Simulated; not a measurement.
**Wannier-function calculation, with input and output: LiTlSe₂**

The run: Wannier-function calculation of LiTlSe₂ (4 atoms in the cell). Method and program: maximally localised Wannier functions of PBE bands, plane waves, PAW, no spin polarisation.

The structure was built on a prototype by a generator; it need not be a known phase. The geometry comes from this level: r2SCAN. It belongs to a series of runs on one base structure; here: anion s p. Figures and captions count atoms from 1; the log counts them from 0 in places.

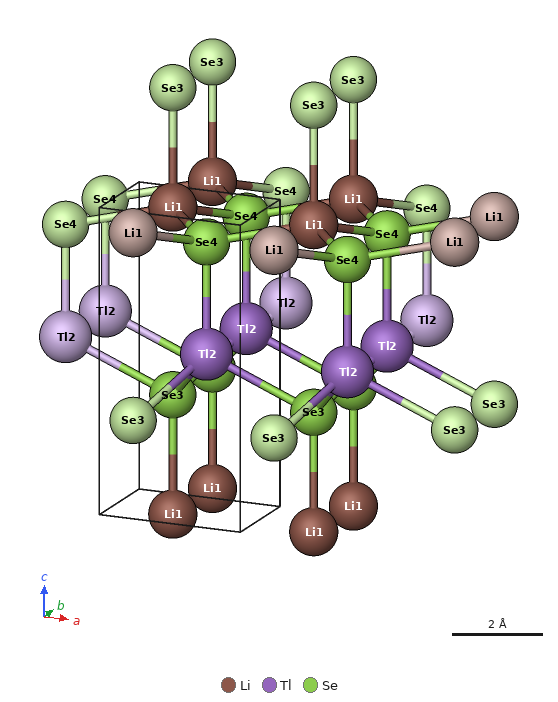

The input geometry (ball-and-stick view of the cell of the calculation, repeated 2 × 2 × 1, seen slightly off an axis; neighbours outside the cell are drawn fainter; atoms are numbered from 1 in the order of the input). An atom can appear more than once, as a periodic image.

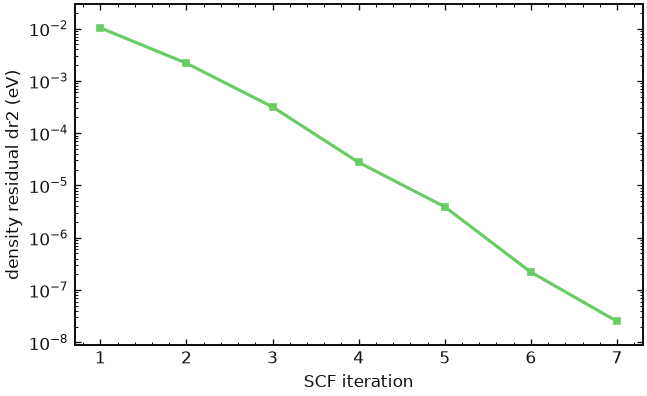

Convergence of the self-consistent field: density residual dr2 against the SCF iteration. The residual falls at every step.

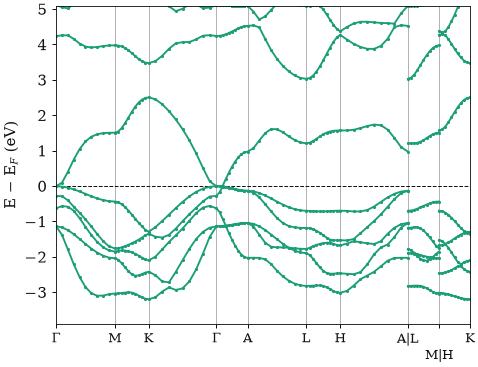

Band structure along Γ–M–K–Γ–A–L–H–A|L–M|H–K, with energies from the Fermi level.

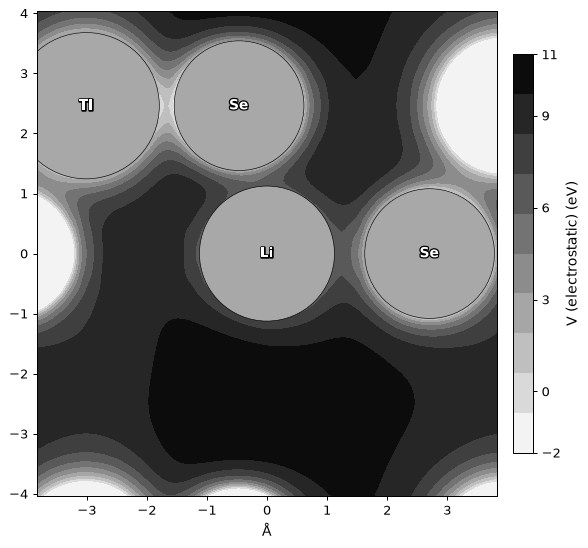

Electrostatic potential (local pseudopotential plus Hartree) felt by an electron on the (110) plane of the conventional cell. Grey discs, where drawn, cover atomic cores. Outside the cores the potential energy rises away from the atoms and is highest about 2.5 Å from the nearest atoms; outside the discs it spans about 12 eV, and its zero is arbitrary. The fields are those of the smooth PAW valence density.

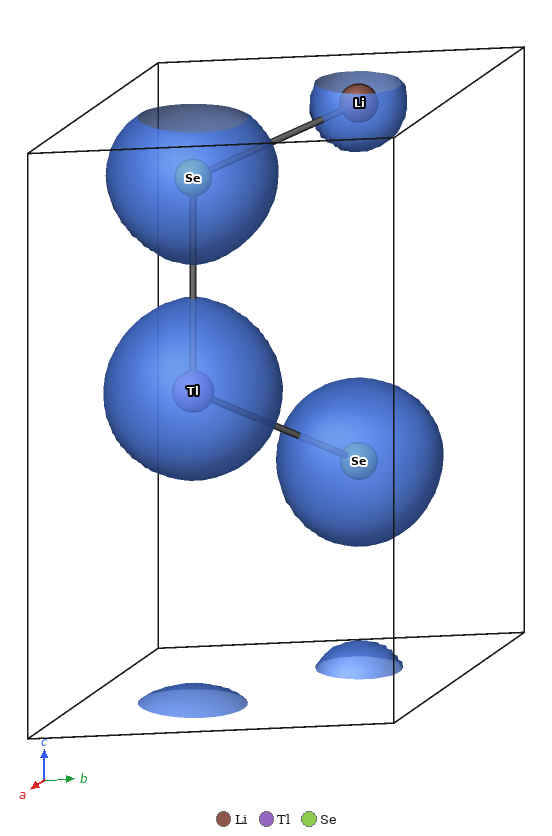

Isosurface of the valence charge density (pseudo) at 0.6 e/Å³ (blue), seen slightly off an axis. Sticks mark near contacts. The outline is the cell set on symmetry axes. At this value the density breaks into separate islands; it holds about 75 % of the electrons treated as valence (semicore included). It is pinched off along the Li–Se (2.51 Å), Tl–Se (2.54 Å), Li–Se (2.71 Å) and Tl–Se (2.76 Å) contacts. On the grid the lowest density along these lines, outside the cores, is 0.16 e/Å³ (Li–Se, 2.51 Å), 0.51 e/Å³ (Tl–Se, 2.54 Å), 0.09 e/Å³ (Li–Se, 2.71 Å) and 0.35 e/Å³ (Tl–Se, 2.76 Å).

The input that produced these results follows, with the program's output.

**The input**
```yaml
crystal:
  lattice:
    - [4.2642422493, 0.0, 0.0]
    - [-2.1321211246, 3.6929421158, 0.0]
    - [0.0, 0.0, 6.9644849328]
  atoms:
    - { symbol: Li, position: [0.3333333333, 0.6666666667, -0.0349889154] }
    - { symbol: Tl, position: [0.6666666667, 0.3333333333, 0.5329213938] }
    - { symbol: Se, position: [0.3333333333, 0.6666666667, 0.3537456171] }
    - { symbol: Se, position: [0.6666666667, 0.3333333333, 0.8983219045] }
kpoints:
  mp_grid: { grid: [6, 6, 4] }
  band_path:
    path:
      - [[0.0, 0.0, 0.0], [0.5, 4.988588658083e-17, -6.551396086837e-19], [0.3333333333333, 0.3333333333333, -1.310279217367e-18], [0.0, 0.0, 0.0], [-9.455149047776e-52, -1.9032220806e-35, 0.5], [0.5, 4.970119632021e-17, 0.5], [0.3333333333333, 0.3333333333333, 0.5], [-9.455149047776e-52, -1.9032220806e-35, 0.5]]
      - [[0.5, 4.970119632021e-17, 0.5], [0.5, 4.988588658083e-17, -6.551396086837e-19]]
      - [[0.3333333333333, 0.3333333333333, 0.5], [0.3333333333333, 0.3333333333333, -1.310279217367e-18]]
    npoints: 10
hamiltonian:
  xc: pbe
scf:
  occupations: { method: fermi_dirac, width: 0.02 }
  n_extra_bands: 6
output:
  forces: false
  stress: false
  eigenvalues: true
  wannier:
    kmesh: [6, 6, 4]
    projections: [{ species: Se, l: s, shell: 4 }, { species: Se, l: p, shell: 4 }]
    minimise: true
    write_hr: true
    conv_tol: 1.0e-08
    max_iter: 3000
  write_density: true
  write_potential: true
  elf: true
  volumetric_format: npy
```

**File wannier.win**
```
! dft wannier90 interface
! projections by site (counted from 0) and shell: 2 4S, 3 4S, 2 4P, 3 4P
! states of the run's bands (counted from 1): 12-13, 19-19, combinations of 14-25
! their least projectability: 0.4978
num_bands = 8
num_wann  = 8
num_iter  = 2000
conv_tol = 1e-8
conv_window = 5
guiding_centres = true
write_hr = true

begin unit_cell_cart
Ang
        4.264242249308836  -2.8867573879401133e-11                      0.0
       -2.132121124629418       3.6929421158067814                      0.0
                      0.0                      0.0             6.9644849328
end unit_cell_cart

begin atoms_frac
Li       0.33333333333333326       0.6666666666666666            -0.0349889154
Tl        0.6666666666666666       0.3333333333333333             0.5329213938
Se       0.33333333333333326       0.6666666666666666             0.3537456171
Se        0.6666666666666666       0.3333333333333333             0.8983219045
end atoms_frac

mp_grid = 6 6 4
```

Command:
```bash
dft run input.yaml --threads 4 --pin off --max-ram 3686MiB --backend cpu --events-out ev --progress --plain --runs-dir out
```

**Log**
```
scf.n_extra_bands = 6 over 24 filled bands (N_el = 48.0): the run solves 30 bands
Engine: dft, aarch64-unknown-linux-gnu
Pseudopotentials: kind: paw
Pseudopotential: Li, paw, valence charge 3, recommended cutoff 420 eV (normal), Li.paw
Pseudopotential: Tl, paw, valence charge 13, recommended cutoff 420 eV (normal), Tl.paw
Pseudopotential: Se, paw, valence charge 16, recommended cutoff 420 eV (normal), Se.paw
Functional definition: PBE
  parameter kappa = 0.804
  parameter beta = 0.06672455060314922
  exchange = pbe_x(kappa = kappa, mu = beta*pi^2/3)
  correlation = pbe_c(beta = beta)
Crystal: 4 atoms, lattice volume = 109.674 Å³
Basis set: ecut = 420 eV, 2129 PW (Γ)
Bands: 30, of which v1, the nominal top of the filled ones, is band 24 counted from 1 (23 counted from 0)
Symmetry: 6 space group operations
Space group: P3m1 (ITA 156), of the structure as read, at distance tolerance 4.8e-5 Å
k-points: 24 of 144 (time reversal used)
Non-local potential: Li, projectors of the file, l = 0: 3, l = 1: 2, l = 2: 1
Non-local potential: Tl, projectors of the file, l = 0: 2, l = 1: 2, l = 2: 2, l = 3: 1
Non-local potential: Se, projectors of the file, l = 0: 2, l = 1: 2, l = 2: 3, l = 3: 1
PAW form: soft (Blöchl's): semilocal exchange-correlation on the pseudo side does not see the compensation charge
PAW one-centre angular grid: Li, 110 points (default); XC on 64 Gauss nodes
PAW one-centre angular grid: Tl, 590 points (default); XC on 64 Gauss nodes
PAW one-centre angular grid: Se, 590 points (default); XC on 64 Gauss nodes
Initial density: superposition of atomic densities (neutral atoms: chi_scale 0, normalization atom), corrected by the library's trained network
Initial wavefunctions: pseudopotential atomic-orbital guess
Functional: x = pbe(κ = 0.804, μ = 0.2195149727645171), c = pbe(β = 0.06672455060314922)
SCF iter   1: F=—  HF=-22589.291699 eV  |F-HF|=—  |Δ(HF+E_count)|=         —  Δρ=1.74e-3  dr2=1.03e-2  ethr=1.77e-3  ⟨swp⟩=6.2  Hψ=3187  notcnv=0  defer=1
preconditioner: auto → Resta (q_TF=auto, 2.377 Å⁻¹)  ε∞=3.2  [insulator: Δε(μ)=0.653 eV  Ē_g=12.194 eV  σ=0.020 eV  W_gap=0.56  n_scr=22 (ndim 8)  ℏωp=18.1 eV  f_vac=0.120  D(μ)=0.43/eV (n_scr^D=0)  ε∞_Penn≈3.2]
SCF iter   2: F=—  HF=-22589.289101 eV  |F-HF|=—  |Δ(HF+E_count)|=   2.60e-3  Δρ=9.60e-4  dr2=2.17e-3  ethr=2.14e-5  ⟨swp⟩=2.0  Hψ=1160  notcnv=0  defer=38
SCF iter   3: F=—  HF=-22589.288497 eV  |F-HF|=—  |Δ(HF+E_count)|=   6.05e-4  Δρ=2.62e-4  dr2=3.17e-4  ethr=4.52e-6  ⟨swp⟩=2.0  Hψ=1065  notcnv=0  defer=38
SCF iter   4: F=—  HF=-22589.288406 eV  |F-HF|=—  |Δ(HF+E_count)|=   9.04e-5  Δρ=1.08e-4  dr2=2.76e-5  ethr=6.61e-7  ⟨swp⟩=2.0  Hψ=1217  notcnv=0  defer=38
SCF iter   5: F=—  HF=-22589.288407 eV  |F-HF|=—  |Δ(HF+E_count)|=   9.99e-7  Δρ=4.89e-5  dr2=3.90e-6  ethr=5.76e-8  ⟨swp⟩=2.6  Hψ=1247  notcnv=0  defer=38
SCF iter   6: F=—  HF=-22589.288410 eV  |F-HF|=—  |Δ(HF+E_count)|=   2.76e-6  Δρ=1.08e-5  dr2=2.20e-7  ethr=8.13e-9  ⟨swp⟩=2.0  Hψ=881  notcnv=0  defer=38
SCF iter   7: F=-22589.288410 eV  HF=-22589.288410 eV  |F-HF|=3.31e-8  |Δ(HF+E_count)|=   1.83e-7  Δρ=4.33e-6  dr2=2.52e-8  ethr=2.08e-10  ⟨swp⟩=7.5  Hψ=2601  notcnv=0
SCF 1 converged in 7 iterations: F = -22589.288410 eV  dr2 = 2.52e-8
  greatest PAW one-centre occupation: 1.000 electrons in one spin orbital (limit 2), on the Se atom at site 2 (counted from 0), in its partial waves of l = 2
NSCF: frozen V_eff on 93 k-points
NSCF: frozen V_eff on 26 k-points
the Wannier pass solved 26 of the 144 points of its mesh, and has the states at the others by symmetry: states obtained by the crystal's operations at points that were solved too leave a residual of 3.39e-13 eV (read by the count's bands and the next), within 5.56e-6 eV
NSCF: frozen V_eff on 26 k-points
the Wannier pass solved 26 of the 144 points of its mesh, and has the states at the others by symmetry: states obtained by the crystal's operations at points that were solved too leave a residual of 3.16e-13 eV (read by the count's bands and the next), within 5.56e-6 eV
SCF converged after 7 iterations
Free energy (F): -22589.288410 eV
Harris-Foulkes:  -22589.288410 eV  (|F-HF|=3.31e-8)
Internal energy: -22589.287824 eV  (E = F + TS)
E sigma→0 (E₀):  -22589.288117 eV
Entropy (-TS):   -0.000586 eV (-0.147 meV/atom)
Fermi energy:    5.051849 eV
--- Per-component energies (eV) ---
  E_band       = -964.897888
  E_kinetic    = 595.738222
  E_local      = -6825.672694  (includes V_loc(G=0)·N_el)
  E_nonlocal   = -907.051961
  E_hartree    = 3188.517821
  E_xc         = -447.865977
  E_vxc        = -349.993875  (∫ρ·V_xc dr)
  E_paw        = -14012.669790  (= ΣΔE_a)
  E_vpaw       = 145.044829  (= ΣTr[D̂ρ^β])
  E_aug_tail   = -0.001133  (compensation charges beyond the density's cutoff)
  E_ewald      = -4180.282312
  E_smearing   = -0.000586  (= −TS)
  E_closure    = -0.000000  (closes the sum)
  Σ components = -22589.288410   (vs F -22589.288410, Δ=0.00e0)
--- Band table (eV; the first three rows and the last of 24) ---
  k-point 0: bands = ["-42.1972", "-42.1972", "-42.1420", "-42.1420", "-42.1241", "-41.1314", "-41.0619", "-41.0619", "-40.8729", "-40.8729", "-39.4217", "-7.8746", "-7.1121", "-6.1132", "-6.1132", "-5.9636", "-5.9636", "-5.3667", "-0.4690", "3.9117", "3.9117", "4.4222", "4.7716", "5.0455", "5.0455", "9.2900", "10.1593", "10.1593", "11.2328", "12.6639"]
  k-point 1: bands = ["-42.1972", "-42.1972", "-42.1420", "-42.1420", "-42.1241", "-41.1314", "-41.0619", "-41.0619", "-40.8729", "-40.8729", "-39.4217", "-7.8585", "-7.1029", "-6.1133", "-6.1133", "-5.9637", "-5.9637", "-5.4428", "-0.2493", "3.5348", "3.9569", "3.9569", "4.9842", "4.9842", "5.5976", "9.4178", "10.1507", "10.1507", "10.9446", "12.4930"]
  k-point 2: bands = ["-42.1972", "-42.1972", "-42.1420", "-42.1420", "-42.1241", "-41.1314", "-41.0619", "-41.0619", "-40.8729", "-40.8729", "-39.4217", "-7.8423", "-7.0927", "-6.1133", "-6.1133", "-5.9639", "-5.9639", "-5.5180", "0.0024", "3.0221", "4.0079", "4.0079", "4.9173", "4.9173", "6.0228", "9.5760", "10.1454", "10.1454", "10.7063", "12.2454"]
  k-point 23: bands = ["-42.1972", "-42.1972", "-42.1420", "-42.1420", "-42.1241", "-41.1311", "-41.0620", "-41.0619", "-40.8733", "-40.8728", "-39.4210", "-7.7261", "-6.9793", "-6.0863", "-5.9669", "-5.9548", "-5.3543", "-5.2856", "-1.1728", "2.0344", "2.5850", "3.3741", "3.5209", "4.3551", "6.6211", "9.3210", "9.4228", "11.0612", "11.9270", "13.3778"]
Wannier search: line search 1 of at most 3000: gauge-dependent spread (as the search counts it) 3.0778087 Å², largest recent change 6.6e-1 Å² and fall left 9.2e-3 Å² against conv_tol 1.0e-8 Å², 0 stops escaped
```

**File rho_z.tsv**
```
# z_ang	rho[e/angstrom^3]
# format = dft-planar-average/11
# lattice	4.264242249	-0.000000000	0.000000000
# lattice	-2.132121125	3.692942116	0.000000000
# lattice	0.000000000	0.000000000	6.964484933
# sites	4
# site	3	0.000000000	2.461961411	-0.243679774
# site	81	2.132121125	1.230980705	3.711523017
# site	34	0.000000000	2.461961411	2.463656020
# site	34	2.132121125	1.230980705	6.256349369
0.000000	3.125136e-1
0.145093	1.833095e-1
0.290187	1.075701e-1
0.435280	7.100061e-2
0.580374	5.224420e-2
0.725467	4.217733e-2
0.870561	3.909915e-2
1.015654	4.169406e-2
1.160747	5.043439e-2
1.305841	6.576062e-2
1.450934	8.946091e-2
1.596028	1.221038e-1
1.741121	1.694580e-1
1.886215	2.554465e-1
2.031308	4.276235e-1
2.176402	7.319456e-1
2.321495	1.098233e0
2.466588	1.281241e0
2.611682	1.127320e0
2.756775	8.063954e-1
2.901869	5.671218e-1
3.046962	4.809255e-1
3.192056	5.024718e-1
3.337149	5.757794e-1
3.482242	6.554861e-1
3.627336	7.031331e-1
3.772429	6.891746e-1
3.917523	6.104522e-1
4.062616	4.923172e-1
4.207710	3.656694e-1
4.352803	2.550937e-1
4.497897	1.746096e-1
4.642990	1.255514e-1
4.788083	1.001421e-1
4.933177	9.152562e-2
5.078270	9.506829e-2
5.223364	1.090575e-1
5.368457	1.328221e-1
5.513551	1.712225e-1
5.658644	2.471145e-1
5.803737	4.048772e-1
5.948831	6.936602e-1
6.093924	1.064734e0
6.239018	1.296266e0
6.384111	1.216785e0
6.529205	9.447805e-1
6.674298	6.844886e-1
6.819391	4.823665e-1
```

**File v_z.tsv**
```
# z_ang	v_es[eV]	v_tot[eV]
# format = dft-planar-average/11
# xc	pbe
# density_cutoff_ev	1680
# datasets	Li=:simpson_from_first_knot:soft	Tl=:simpson_from_first_knot:soft	Se=:simpson_from_first_knot:soft
# lattice	4.264242249	-0.000000000	0.000000000
# lattice	-2.132121125	3.692942116	0.000000000
# lattice	0.000000000	0.000000000	6.964484933
# sites	4
# site	3	0.000000000	2.461961411	-0.243679774
# site	81	2.132121125	1.230980705	3.711523017
# site	34	0.000000000	2.461961411	2.463656020
# site	34	2.132121125	1.230980705	6.256349369
0.000000	3.681870e0	-4.794286e0
0.145093	5.280466e0	-2.377323e0
0.290187	6.830963e0	1.808199e-3
0.435280	7.941137e0	1.833345e0
0.580374	8.606381e0	2.967109e0
0.725467	9.009233e0	3.713377e0
0.870561	9.271521e0	4.181519e0
1.015654	9.379768e0	4.273692e0
1.160747	9.330161e0	4.050232e0
1.305841	9.084553e0	3.397561e0
1.450934	8.553858e0	2.399547e0
1.596028	7.568394e0	9.196554e-1
1.741121	6.336154e0	-9.069852e-1
1.886215	5.302270e0	-2.572678e0
2.031308	4.589071e0	-3.921204e0
2.176402	4.062903e0	-5.069441e0
2.321495	3.598706e0	-6.061024e0
2.466588	3.114247e0	-6.949172e0
2.611682	2.534648e0	-7.810376e0
2.756775	1.711993e0	-8.843049e0
2.901869	4.883547e-1	-1.024756e1
3.046962	-8.220061e-1	-1.177532e1
3.192056	-1.642661e0	-1.282997e1
3.337149	-1.824975e0	-1.315496e1
3.482242	-1.754605e0	-1.307230e1
3.627336	-1.658392e0	-1.279988e1
3.772429	-1.411376e0	-1.221242e1
3.917523	-9.133907e-1	-1.120909e1
4.062616	-5.691488e-2	-9.682998e0
4.207710	1.244896e0	-7.572952e0
4.352803	2.977825e0	-4.970503e0
4.497897	4.901698e0	-2.245260e0
4.642990	6.556451e0	-4.925474e-3
4.788083	7.629536e0	1.316175e0
4.933177	8.230362e0	1.899925e0
5.078270	8.477390e0	2.030232e0
5.223364	8.334664e0	1.620176e0
5.368457	7.662962e0	5.163209e-1
5.513551	6.622056e0	-1.029521e0
5.658644	5.693217e0	-2.470261e0
5.803737	5.063022e0	-3.627796e0
5.948831	4.623191e0	-4.615091e0
6.093924	4.102179e0	-5.593318e0
6.239018	3.448021e0	-6.558103e0
6.384111	2.808650e0	-7.339270e0
6.529205	2.323239e0	-7.725805e0
6.674298	2.176490e0	-7.525782e0
6.819391	2.585399e0	-6.573971e0
```

**File wannier.spreads.toml**
```
omega_i_ang2 = 18.800555316194163
omega_d_ang2 = 0.020129952768105426
omega_od_ang2 = 1.4549513906616522
omega_total_ang2 = 20.27563665962392
least_projectability = 0.49782272001615296
b_vectors_match_mmn = true
n_iter = 41
converged = true
rejected_fitted_steps = 1

[[wannier]]
r = [2.1321214569061446, 1.2309807645961557, 4.96792589083402]
spread = 1.8411059544263964

[[wannier]]
r = [0.5890670944821708, 2.121863330978094, 2.9059574460155777]
spread = 2.587768816235494

[[wannier]]
r = [0.0000000031913096548739948, 3.1421575284385574, 2.9059574184843946]
spread = 2.5877688202353184

[[wannier]]
r = [-0.5890671144909448, 2.1218633804767117, 2.905957359239298]
spread = 2.587769092839933

[[wannier]]
r = [2.1321211349785845, 0.8991558574379248, 6.015574342215123]
spread = 2.637345130086665

[[wannier]]
r = [1.8447517078394235, 1.3968931314831732, 6.015572827101279]
spread = 2.6373481965851724

[[wannier]]
r = [2.4194901980583725, 1.3968930358976235, 6.01557282185279]
spread = 2.637349088791211

[[wannier]]
r = [0.0000000012935044036169497, 2.461961405591647, 2.169761449620762]
spread = 2.7591815604225225

[[curvature_check]]
after_line_search = 18
omega_tilde_before_ang2 = 2.073378753840435
krylov_steps = 25
lowest_ritz_value_ang2 = -2.269767346273232
residual_ang2 = 5.188884389443214e-17
settled = true
first_negative_step = 4
curvature_along_ang2 = -0.0682606543387409
angle_rad = 0.44448561205198295
omega_tilde_after_ang2 = 2.0656783870825737
outcome = "escaped"

[[curvature_check]]
after_line_search = 41
omega_tilde_before_ang2 = 1.4750813434297576
krylov_steps = 28
lowest_ritz_value_ang2 = 0.15980315049146668
residual_ang2 = 1.9396306388628254e-9
settled = true
outcome = "no-negative-curvature"
```

**Results in brief**

| quantity | value |
| --- | --- |
| outcome | converged |
| space group (tolerance 0.01 Å) | P3m1 (156) |
| electrons treated | 48 |
| free energy | −22589.2884 eV |
| total spread of the Wannier functions | 20.276 Å² |
| Fermi energy | 5.052 eV |
| band gap | none (metallic) |
| hardware | 4 threads of Arm Neoverse V2, 24 GiB of memory available, shared host |
| wall time | 7.8 s (CPU time 30 s) |
| peak memory | 0.52 GiB |

Spin–orbit coupling is left out, which matters for Tl.
